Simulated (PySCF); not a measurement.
**Run report: CH, geometry relaxation**

CH, multiplicity 2, computed with PBE0-D3(BJ)/def2-SVP geometry optimisation, gas phase (PySCF 2.14.0).

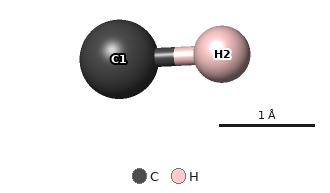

Figure 1. The starting structure (ball-and-stick view, seen at a tilt; atoms are numbered from 1 in the order of the input). Bond lengths as drawn: C–H 1.11 Å.

The input
```
{"job": {"xc": "PBE0", "basis": "def2-SVP", "d3": "d3bj", "grid": 1, "kind": "geom"}, "charge": 0, "multiplicity": 2}
C     -0.368050     0.227899     0.167090
H     -0.911497     0.941036    -0.493313
```

The first line tells a small driver script what to run in PySCF; the rest is the geometry in Å.

Run on 1 CPU thread, shared host.

Run as:
```bash
OMP_NUM_THREADS=1 python <driver script> task.json out
```

Log
```
step   0  E = -38.39165641  max force = 0.007744
step   1  E = -38.39188537  max force = 0.001039
step   2  E = -38.39188981  max force = 0.000064
optimisation converged
```

Trajectory as extended XYZ (Å, eV, eV/Å), 3 frames, from step=0 to step=2
```
2
Properties=species:S:1:pos:R:3:forces:R:3 step=0 energy=-1044.69018
C    -0.3680    0.2279    0.1671    0.3041  -0.3982   0.3686
H    -0.9115    0.9410   -0.4933   -0.3041   0.3982  -0.3686
2
Properties=species:S:1:pos:R:3:forces:R:3 step=1 energy=-1044.69641
C    -0.3623    0.2204    0.1739   -0.0403   0.0534  -0.0497
H    -0.9183    0.9485   -0.5001    0.0403  -0.0534   0.0497
2
Properties=species:S:1:pos:R:3:forces:R:3 step=2 energy=-1044.69653
C    -0.3625    0.2214    0.1728   -0.0021   0.0033  -0.0032
H    -0.9180    0.9475   -0.4991    0.0021  -0.0033   0.0032
```

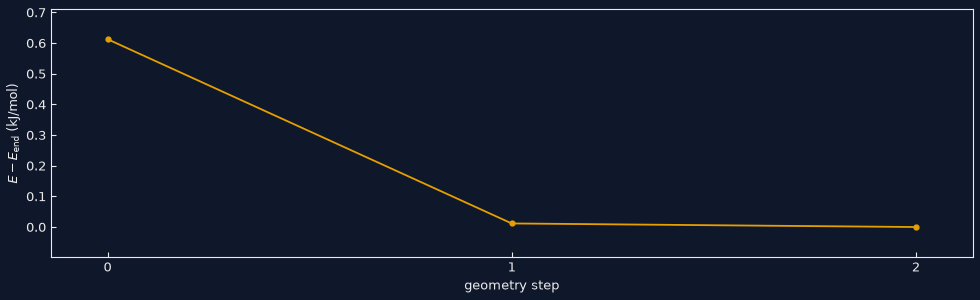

Figure 2. Progress of the relaxation, step by step (steps are counted from 0). The largest moves after the best rigid fit, 0.010 Å, are those of C1 and H2. Largest moves by element: H 0.010 Å, C 0.010 Å. Among the contacts that change: C1–H2 1.114 → 1.135 Å. Over 2 geometry steps the energy falls by 0.61 kJ/mol. The largest force component goes from 0.4 to 0.0033 eV/Å. (Atoms are counted from 1 in the order of the input.)

Key numbers

```csv
quantity,value
outcome,converged
total energy,−38.391890 hartree
⟨S²⟩,0.753
dipole moment,1.54 D
point group,Cinfv
peak memory,0.45 GiB
```

Cost: the PBE0-D3(BJ)/def2-SVP geometry optimisation behind this (2 atoms in its input) took 0.39 s of wall time on one thread of Intel Xeon at 2.8 GHz. The machine was shared with other jobs, which can slow a run.
